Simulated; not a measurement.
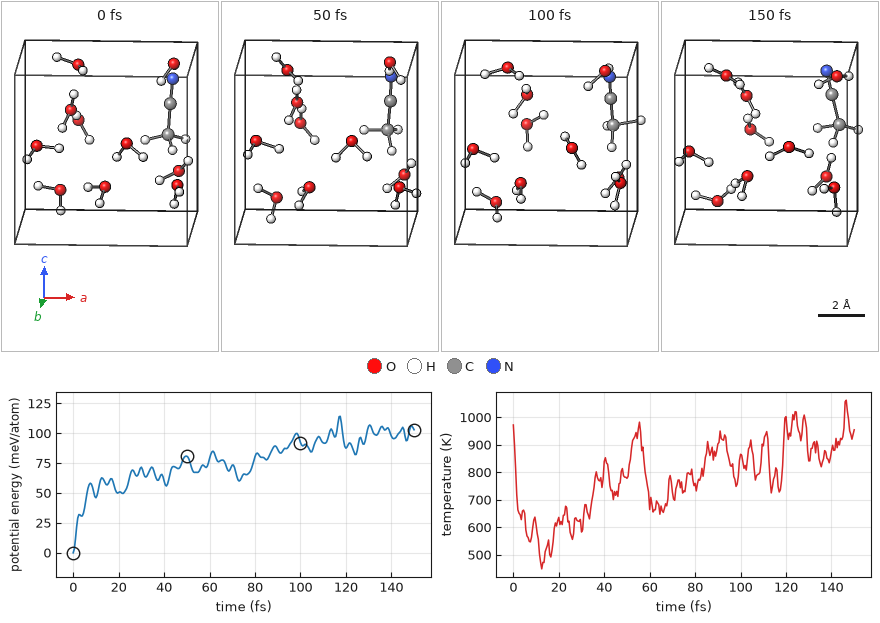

Molecular dynamics of a periodic cell with 10 H2O + 1 CH3CN at 0.863 g/cm³, 150 fs long. Frames and the history of the run. A ball-and-stick model of the simulation cell, seen from a free direction. Atoms that leave the cell re-enter on the other side.

The calculation used DFT LDA, scalar-relativistic, plane waves, PAW. Run with plane-wave cutoff 420 eV; k-point mesh 1 × 1 × 1; Fermi-Dirac smearing 0.05 eV; Langevin thermostat (NVT); set temperature 1000 K; time step 0.5 fs; friction 0.02 per fs.

**What do the frames and curves show?**

The mean temperature in the second half is 869 K (standard deviation 76 K). The potential energy still changes at the end, so equilibrium isn't shown. The potential energy in the second half lies on average 92.3 meV per atom above the first frame. Root-mean-square distances from the starting positions over the second half, with the common drift of all atoms taken out: H 0.77 Å, O 0.64 Å, N 0.49 Å, C 0.47 Å. The heavy atoms stay within a fraction of a molecule's size of their starting places; so short a run doesn't tell a liquid from a solid.

Limits of the set-up: the periodic images lie only 7.5 Å apart, so the values are limited by the cell's size.

Cost: 10 min on 1 thread of Arm Neoverse V1, with other jobs on the host, peak memory 0.41 GiB.
